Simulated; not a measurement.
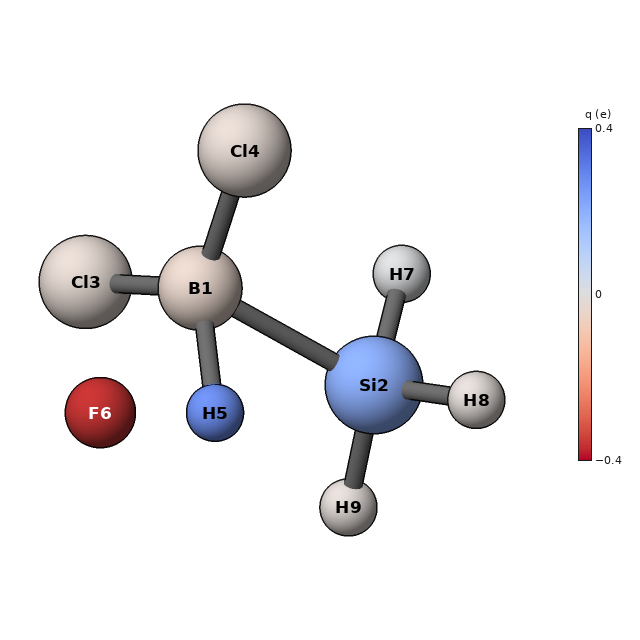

Atoms are coloured by their Mulliken charges. Geometry: start. Properties computed with RKS PBE0-D4/def2-SVP.

Give the Mulliken charges atom by atom.

```
atom  value (e)
  B1      −0.04
 Si2       0.19
 Cl3      −0.02
 Cl4      −0.02
  H5       0.27
  F6      −0.36
  H7       0.00
  H8      −0.01
  H9      −0.01
```

Mulliken values depend strongly on the basis set and can even reverse the polarity of a bond.

Cost: a run of the PBE0-D4/def2-SVP calculation behind this (9 atoms in its input) took 40 s of wall time on 4 threads of Arm Neoverse V2. The host was shared, and the program was a development build.
